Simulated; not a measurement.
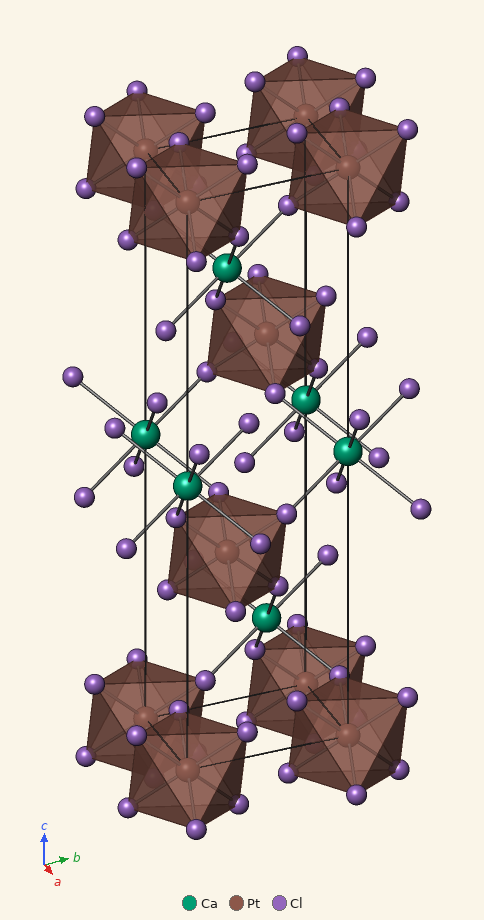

A polyhedral rendering, viewed slightly off an axis. The frame is the conventional unit cell; atoms at its boundary are shown with their periodic copies. A few atoms beyond the faces are included.

CaPtCl6, space group R-3 (No. 148), a = 6.374 Å, b = 6.374 Å, c = 17.483 Å, α = 90.00°, β = 90.00°, γ = 120.00°. Starting structure: a structure type filled with these elements by a generator (whether the compound takes this form wasn't checked). Earlier steps of the study may have refined or changed the cell and positions. An electronic-structure calculation with the program was run on it.

This one geometry was computed with an electronic-structure code (DFT, plane waves, PAW) at three levels of theory: r2SCAN, PBE and LDA.

Which level gives the highest pressure at this volume, and what does that say about its equilibrium volume?

Highest: PBE (0.0 GPa), which points to the largest equilibrium volume. Lowest, with the smallest volume: LDA (-4.6 GPa). Levels within 0.5 GPa of each other can't be told apart.

How does the band gap change with the level of theory?

LDA: a gap of 1.55 eV, indirect; PBE: a gap of 1.67 eV, indirect; r2SCAN: a gap of 1.96 eV, indirect.

Collect the results in a table.

| level | cutoff (eV) | k-mesh of the run's cell | gap (eV) | pressure (GPa) |
| --- | --- | --- | --- | --- |
| r2SCAN | 500 | 6×6×6 | 1.96 | -1.4 |
| PBE | 420 | 6×6×6 | 1.67 | 0.0 |
| LDA | 420 | 6×6×6 | 1.55 | -4.6 |

Gaps are taken on the k-mesh, the band path or extra points of each run.

Wall times with 8 atoms in the input: LDA single point, 3 min; PBE single point, 3.1 min; r2SCAN single point, 4.7 min. They ran on one thread of Intel Xeon Platinum 8259CL (Skylake/Cascade Lake). Launch command: `dft run input.yaml --threads 1 --pin off --max-ram 2048MiB --backend cpu --events-out ev --progress --plain --runs-dir out`. This isn't a like-for-like benchmark. The hosts were shared, so the times are rough. The program was a development build.
